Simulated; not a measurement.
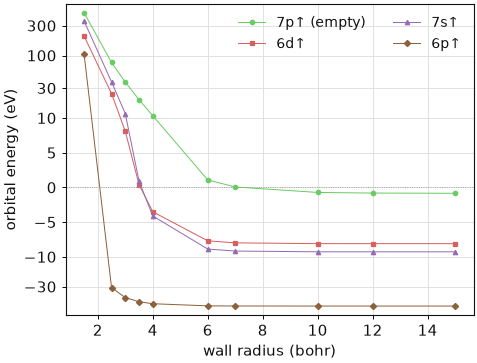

System: the neutral copernicium atom, configuration [Rn] 5f14 6d10 7s2. It is put inside a hard spherical wall of varying radius. The calculation used the in-house radial solver at this level: scalar-relativistic Kohn-Sham, PBE, spin-polarised, spherical densities, finite nucleus. The plot shows the outer orbital energies (spin up), on a scale that is linear within ±10 eV and logarithmic beyond.

### How do the levels move, and do any cross?

The levels rise as the wall closes in: 6d↑ goes from −8.09 eV at 15 bohr to 205.3 eV at 1.5 bohr and passes zero between 4 and 3.5 bohr. On compression 6d↑ drops below 7s↑ between 4 and 3.5 bohr; the level of higher l rises less. The fastest to rise is 7p↑ (by 485.7 eV), the slowest 6p↑ (by 167.3 eV): the wall presses hardest on the most extended orbitals.

Timing: 10 timed runs behind this needed 0.32 to 0.73 s of wall time each (median 0.59 s), on one thread (processor not recorded).
